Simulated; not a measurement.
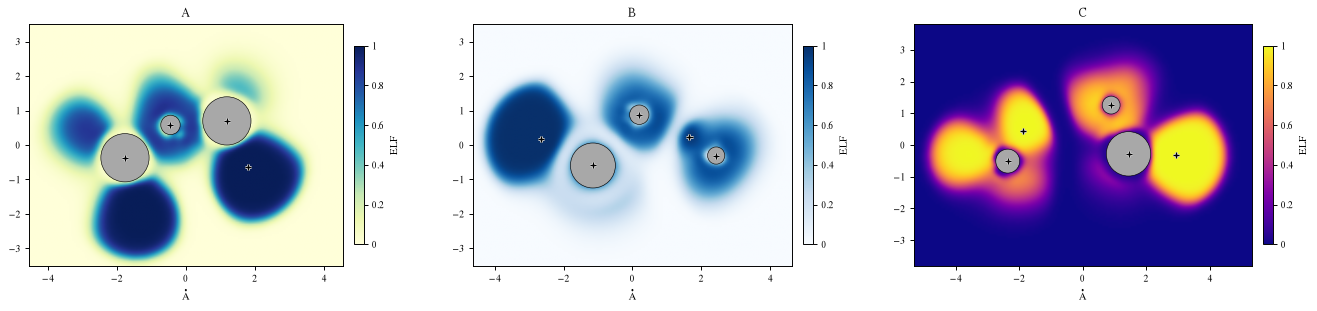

The ELF of 3 systems, each on a plane through atoms (crosses mark nuclei in the plane; grey discs cover the cores).

Level of theory: RKS PBE0-D4/def2-TZVPP.

System 1: FH$_{3}$OSi···CH$_{4}$, the plane of atoms H3, Si1 and O5. The reactant side of a reaction path; geometry: PBE0-D4/def2-TZVP.

```xyz
11

Si   -0.6492    0.7712   -1.4428
F     0.8568    0.3518   -1.7667
H    -1.1436    1.4709   -2.6522
H    -1.4091   -0.4471   -1.1121
O    -0.7177    1.7329   -0.1280
H     1.3432   -1.2309    0.5878
C     0.6936   -1.3028    1.4600
H    -0.4057    2.6360   -0.1975
H    -0.0798   -2.0488    1.2771
H     1.2825   -1.5981    2.3281
H     0.2290   -0.3349    1.6463
```

System 2: H$_{4}$OSn···HF, the plane of atoms O2, Sn1 and H4. The reactant side of a reaction path; geometry: PBE0-D4/def2-TZVP; core potentials replace the inner electrons of Sn.

```xyz
8

Sn    0.1876   -1.0227    0.3980
O     0.5620    0.6629   -0.6071
H    -1.3290   -1.5906   -0.1237
H     1.4514   -2.0875   -0.0197
H     0.2275   -0.5027    2.0080
H    -0.5405    1.7466   -0.2253
F    -1.2739    2.2493    0.1166
H     0.7150    0.5448   -1.5469
```

System 3: H$_{6}$OSi$_{2}$···HCl, the plane of atoms Si1, O3 and Si4. The reactant side of a reaction path; geometry: PBE0-D4/def2-TZVP.

```xyz
11

Si   -1.0469    0.8917   -0.8011
H    -0.0267    1.9367   -1.1121
O    -0.3089   -0.5467   -0.6196
Si    0.2614   -1.7024    0.3929
H    -1.9967    0.8166   -1.9368
H    -1.7601    1.2869    0.4407
H     1.5224    1.9543    0.2462
Cl    2.0742    1.5343    1.3260
H    -0.0812   -1.3679    1.7990
H     1.7321   -1.8086    0.2396
H    -0.3697   -2.9949    0.0251
```

### Match each panel to its system.

Panel A is system 3, H$_{6}$OSi$_{2}$···HCl: the plane holds Si, O and H. Si–O (1.63 Å): the ELF peaks at about 0.85 between the atoms (a short, strongly polar bond). Panel B is system 2, H$_{4}$OSn···HF: the plane holds Sn, O, H and F. O2···H6 (1.59 Å): the ELF dips to about 0.25 between them (by its geometry a hydrogen bond between the two molecules, with no shared pair). Panel C is system 1, FH$_{3}$OSi···CH$_{4}$: the plane holds Si, H, O and C. C7···Si1 (3.81 Å): the ELF dips to about 0 between them; a non-bonded, intermolecular contact.

Cost: 3 timed runs behind this (PBE0-D4/def2-TZVPP; inputs of 8 to 11 atoms) took 1.9 to 6 s of wall time each, on 4 threads of AMD EPYC or Intel Xeon. Launch command: `dft run in.yaml --threads 4 --pin off --events-out ev --progress --plain --max-ram 9574MiB`. The hosts were shared with other jobs. The program was a development build.
